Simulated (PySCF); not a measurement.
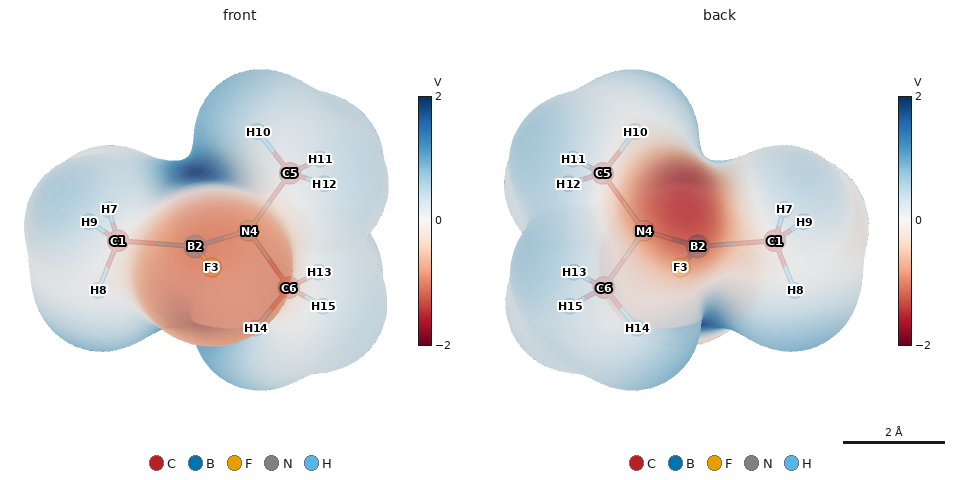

Figure. C$_{3}$H$_{9}$BFN. The electrostatic potential painted on the density surface at 0.002 e/bohr³, seen from the front and from behind; red is negative and blue positive.

Geometry: GFN2-xTB.

All numbers below come from PySCF 2.14.0, PBE0/pcSseg-1, SCF density, in a benzene solvent model, non-relativistic.

Input file:

```
{"job": {"kind": "nmr", "xc": "PBE0", "basis": "pcSseg-1", "solvent": "benzene", "pop": false}, "charge": 0, "multiplicity": 1}
C      2.209554    -0.175670     0.368744
B      0.865159     0.170242    -0.378648
F      0.943112     0.696239    -1.600748
N     -0.461312    -0.071578     0.196591
C     -1.242476     1.122807     0.471972
C     -1.253641    -1.094809    -0.464359
H      2.075662    -0.297582     1.438158
H      2.607495    -1.113445    -0.017782
H      2.973041     0.577920     0.190011
H     -0.621003     1.837602     1.008348
H     -2.090913     0.850387     1.102949
H     -1.624721     1.604043    -0.440513
H     -2.104767    -1.345960     0.171775
H     -0.642282    -1.985069    -0.600084
H     -1.632906    -0.775127    -1.446415
```

Command:

```sh
OMP_NUM_THREADS=1 python ens_run.py task.json out
```

**Where is the surface potential most negative and most positive?**

The most negative region (about −1.4 V) lies over N4, the most positive (about +1.7 V) over B2. N4 is a likely acceptor of a hydrogen bond.

**How polar is the molecule by this calculation?**

Its dipole moment is 0.77 D.

The PBE0/pcSseg-1 NMR shielding run behind this (15 atoms in its input) took 19 s on one thread of Arm Neoverse V1, with a peak memory of 0.83 GiB. The host was shared with other jobs, which can slow a run.
